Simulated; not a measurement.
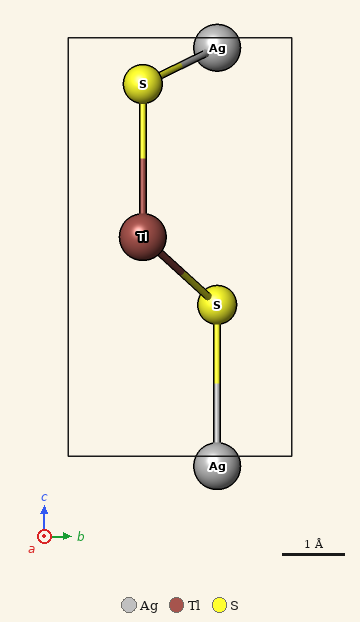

The structure (ball-and-stick view of the cell of the calculation, along the a axis). An atom can appear more than once, as a periodic image.

Run report: TlAgS$_{2}$, single-point calculation

TlAgS$_{2}$ (P3m1, 4 atoms in the cell), computed with DFT, PBE, plane waves, PAW, no spin polarisation.

The structure was built on a prototype by a generator; it need not be a known phase. The geometry comes from this level: r2SCAN. It belongs to a series of runs on one base structure; here: basis.ecutwfc = 900. Figures and captions count atoms from 1; the log counts them from 0 in places.

## The input
```yaml
crystal:
  lattice:
    - [4.1932489731, 0.0, 0.0]
    - [-2.0966244865, 3.6314601351, 0.0]
    - [0.0, 0.0, 6.8102866418]
  atoms:
    - { symbol: Ag, position: [0.3333333333, 0.6666666667, -0.024089535] }
    - { symbol: Tl, position: [0.6666666667, 0.3333333333, 0.5234695516] }
    - { symbol: S, position: [0.3333333333, 0.6666666667, 0.3614458931] }
    - { symbol: S, position: [0.6666666667, 0.3333333333, 0.8891740903] }
kpoints:
  mp_grid: { grid: [6, 6, 4] }
hamiltonian:
  xc: pbe
scf:
  occupations: { method: fermi_dirac, width: 0.02 }
  n_extra_bands: 5
output:
  forces: true
  stress: true
  eigenvalues: true
basis:
  ecutwfc: 900
```

Run on 4 threads of Arm Neoverse N1, 112 GiB of memory available, shared host.

Command:
```bash
dft run input.yaml --threads 4 --pin off --max-ram 3686MiB --backend cpu --events-out ev --progress --plain --runs-dir out
```

## What the program printed
```
scf.n_extra_bands = 5 over 22 filled bands (N_el = 44.0): the run solves 27 bands
Engine: dft, aarch64-unknown-linux-gnu
Pseudopotentials: kind: paw
Pseudopotential: Ag, paw, valence charge 19, recommended cutoff 420 eV (normal), Ag.paw
Pseudopotential: Tl, paw, valence charge 13, recommended cutoff 420 eV (normal), Tl.paw
Pseudopotential: S, paw, valence charge 6, recommended cutoff 420 eV (normal), S.paw
Functional definition: PBE
  parameter kappa = 0.804
  parameter beta = 0.06672455060314922
  exchange = pbe_x(kappa = kappa, mu = beta*pi^2/3)
  correlation = pbe_c(beta = beta)
Crystal: 4 atoms, lattice volume = 103.704 Å³
Basis set: ecut = 900 eV, 6339 PW (Γ), exchange–correlation on 90×90×144 points (8 copies of the dense FFT grid, shifted against one another)
Bands: 27, of which v1, the nominal top of the filled ones, is band 22 counted from 1 (21 counted from 0)
Symmetry: 6 space group operations
Space group: P3m1 (ITA 156), of the structure as read, at distance tolerance 4.7e-5 Å
k-points: 24 of 144 (time reversal used)
Non-local potential: Ag, projectors of the file, l = 0: 3, l = 1: 2, l = 2: 2, l = 3: 1
Non-local potential: Tl, projectors of the file, l = 0: 2, l = 1: 2, l = 2: 2, l = 3: 1
Non-local potential: S, projectors of the file, l = 0: 2, l = 1: 2, l = 2: 2
PAW form: soft (Blöchl's): semilocal exchange-correlation on the pseudo side does not see the compensation charge
PAW one-centre angular grid: Ag, 590 points (default); XC on 64 Gauss nodes
PAW one-centre angular grid: Tl, 590 points (default); XC on 64 Gauss nodes
PAW one-centre angular grid: S, 110 points (default); XC on 64 Gauss nodes
Initial density: superposition of atomic densities (neutral atoms: chi_scale 0, normalization atom), corrected by the library's trained network
Initial wavefunctions: pseudopotential atomic-orbital guess
Functional: x = pbe(κ = 0.804, μ = 0.2195149727645171), c = pbe(β = 0.06672455060314922)
SCF iter   1: F=—  HF=-20839.218557 eV  |F-HF|=—  |Δ(HF+E_count)|=         —  Δρ=2.88e-3  dr2=2.83e-2  ethr=1.77e-3  ⟨swp⟩=6.3  Hψ=2894  notcnv=0
preconditioner: auto → LDOS  [insulator: Δε(μ)=0.095 eV  Ē_g=10.503 eV  σ=0.020 eV  W_gap=0.78  n_scr=22 (ndim 8)  ℏωp=21.9 eV  f_vac=0.090  D(μ)=0.68/eV (n_scr^D=2)  ε∞_Penn≈5.3  β→1.0]
SCF iter   2: F=—  HF=-20839.217145 eV  |F-HF|=—  |Δ(HF+E_count)|=   1.41e-3  Δρ=2.35e-3  dr2=8.36e-3  ethr=6.43e-5  ⟨swp⟩=3.0  Hψ=1260  notcnv=0  defer=16
SCF iter   3: F=—  HF=-20839.215513 eV  |F-HF|=—  |Δ(HF+E_count)|=   1.63e-3  Δρ=6.81e-4  dr2=6.04e-4  ethr=1.90e-5  ⟨swp⟩=2.0  Hψ=1033  notcnv=0  defer=16
SCF iter   4: F=—  HF=-20839.215393 eV  |F-HF|=—  |Δ(HF+E_count)|=   1.19e-4  Δρ=1.33e-4  dr2=5.41e-5  ethr=1.37e-6  ⟨swp⟩=2.8  Hψ=1108  notcnv=0  defer=16
SCF iter   5: F=—  HF=-20839.215458 eV  |F-HF|=—  |Δ(HF+E_count)|=   6.48e-5  Δρ=5.22e-5  dr2=4.66e-6  ethr=1.23e-7  ⟨swp⟩=2.0  Hψ=885  notcnv=0  defer=16
SCF iter   6: F=—  HF=-20839.215458 eV  |F-HF|=—  |Δ(HF+E_count)|=   1.77e-7  Δρ=1.42e-5  dr2=2.19e-7  ethr=1.06e-8  ⟨swp⟩=2.0  Hψ=891  notcnv=0  defer=16
SCF iter   7: F=-20839.215458 eV  HF=-20839.215458 eV  |F-HF|=1.48e-8  |Δ(HF+E_count)|=   1.68e-7  Δρ=3.13e-6  dr2=7.92e-9  ethr=2.27e-10  ⟨swp⟩=7.7  Hψ=2826  notcnv=0
SCF 1 converged in 7 iterations: F = -20839.215458 eV  dr2 = 7.92e-9
  greatest PAW one-centre occupation: 1.000 electrons in one spin orbital (limit 2), on the Ag atom at site 0 (counted from 0), in its partial waves of l = 0
```

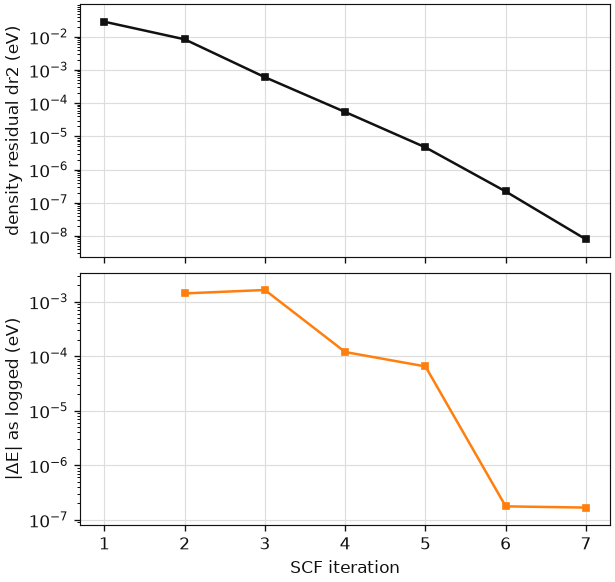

Convergence of the self-consistent field: density residual dr2 and size of the energy change against the SCF iteration. The residual falls at every step.

```
SCF converged after 7 iterations
Free energy (F): -20839.215458 eV
Harris-Foulkes:  -20839.215458 eV  (|F-HF|=1.48e-8)
Internal energy: -20839.214455 eV  (E = F + TS)
E sigma→0 (E₀):  -20839.214957 eV
Entropy (-TS):   -0.001003 eV (-0.251 meV/atom)
Fermi energy:    7.152088 eV
--- Per-component energies (eV) ---
  E_band       = -437.636518
  E_kinetic    = 1075.864924
  E_local      = -4987.355280  (includes V_loc(G=0)·N_el)
  E_nonlocal   = 456.343933
  E_hartree    = 2133.871794
  E_xc         = -606.002244
  E_vxc        = -547.188247  (∫ρ·V_xc dr)
  E_paw        = -15272.640709  (= ΣΔE_a)
  E_vpaw       = -703.047138  (= ΣTr[D̂ρ^β])
  E_aug_tail   = -0.000009  (compensation charges beyond the density's cutoff)
  E_ewald      = -3639.296863
  E_smearing   = -0.001003  (= −TS)
  E_closure    = 0.000000  (closes the sum)
  Σ components = -20839.215458   (vs F -20839.215458, Δ=0.00e0)
--- Forces (eV/Å), atoms counted from 1 ---
  atom   1  Ag    -0.00000000    -0.00000000     0.01278902
  atom   2  Tl     0.00000000     0.00000000    -0.08430842
  atom   3  S     -0.00000000    -0.00000000    -0.12364549
  atom   4  S      0.00000000     0.00000000     0.19516513
  max |Σ_I F_I| component: 2.46e-7 eV/Å
--- Stress (GPa, compression-positive) ---
        1.409607      -0.000000       0.000000
       -0.000000       1.409607       0.000000
        0.000000      -0.000000       1.786739
  P = ⅓ Tr σ = 1.5353 GPa (15.353 kbar)
--- Band table (eV; the first three rows and the last of 24) ---
  k-point 0: bands = ["-83.7994", "-47.3155", "-47.2881", "-47.2881", "-6.5188", "-6.0794", "-4.6869", "-4.6869", "-4.4925", "-4.4925", "-4.0970", "0.8014", "2.3798", "2.3798", "3.0939", "3.7206", "3.7206", "5.0112", "5.0112", "5.7144", "6.4446", "7.4197", "7.4197", "9.2920", "11.6907", "11.6907", "12.4407"]
  k-point 1: bands = ["-83.7994", "-47.3155", "-47.2881", "-47.2881", "-6.4862", "-6.0855", "-4.6869", "-4.6869", "-4.4926", "-4.4926", "-4.1689", "0.8466", "2.3802", "2.3802", "3.3490", "3.7079", "3.7079", "5.0571", "5.0571", "5.0615", "6.9630", "7.3652", "7.3652", "9.5167", "11.6994", "11.6994", "11.8729"]
  k-point 2: bands = ["-83.7994", "-47.3155", "-47.2881", "-47.2881", "-6.4508", "-6.0934", "-4.6870", "-4.6870", "-4.4928", "-4.4928", "-4.2404", "0.8870", "2.3807", "2.3807", "3.6958", "3.6958", "3.8114", "4.4189", "5.1040", "5.1040", "7.2536", "7.3093", "7.3093", "9.8402", "11.3927", "11.7110", "11.7110"]
  k-point 23: bands = ["-83.7994", "-47.3154", "-47.2888", "-47.2886", "-6.3423", "-5.8822", "-4.6331", "-4.5058", "-4.4912", "-4.1121", "-3.7187", "0.0523", "2.5742", "2.7885", "2.9469", "3.4212", "3.4557", "3.7826", "3.9699", "4.8780", "5.0780", "5.8769", "8.2289", "10.7369", "10.8794", "12.0874", "13.2959"]
```

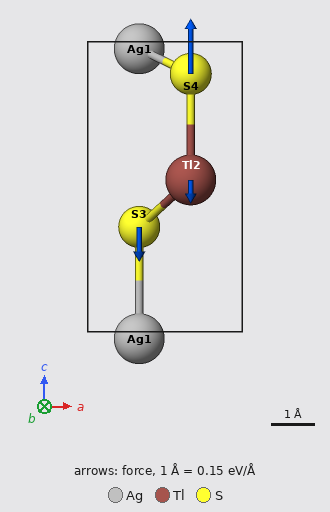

Forces on the atoms as blue arrows (ball-and-stick view of the cell of the calculation, along the b axis; atoms are numbered from 1 in the order of the input); the smallest are left out. The largest act on S4 (0.20 eV/Å); S3 (0.12 eV/Å); Tl2 (0.08 eV/Å). The geometry is not a stationary point of this energy.

## Key numbers

| quantity | value |
| --- | --- |
| outcome | converged |
| space group (tolerance 0.01 Å) | P3m1 (156) |
| electrons treated | 44 |
| free energy | −20839.2155 eV |
| Fermi energy | 7.152 eV |
| band gap | none (metallic) |
| pressure | 1.54 GPa |
| largest force (length of the vector) | 0.195 eV/Å |
| wall time | 6.7 s (CPU time 25 s) |
| peak memory | 0.66 GiB |

## Remarks

Settings chosen away from the usual ones: basis.ecutwfc = 900. Spin–orbit coupling is left out, which matters for Tl.
